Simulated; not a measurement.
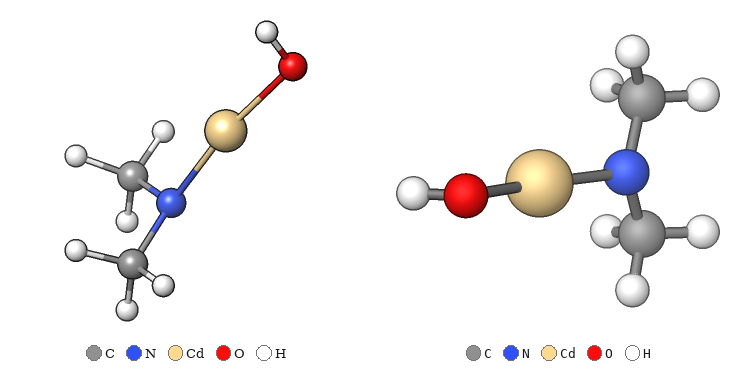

The picture comes from a calculation with the program.

Both panels show the same species.

The species has charge +1 and is a spin doublet. Geometry: the geometry of the neutral molecule.

**Give the formula.**

C₂H₇CdNO⁺, 12 atoms: 2 carbon, 7 hydrogen, 1 cadmium, 1 nitrogen and 1 oxygen.

**Count the bonded pairs by element.**

6 C–H, 2 C–N, 1 Cd–O, 1 O–H, 1 Cd–N. Sticks follow a distance rule.

The PBE-D4/def2-TZVPP run behind this (12 atoms in its input) needed 11 s of wall time on one NVIDIA H100 GPU, with 2 threads of AMD EPYC 7R13. The host and GPU were shared, and the program was a development build.
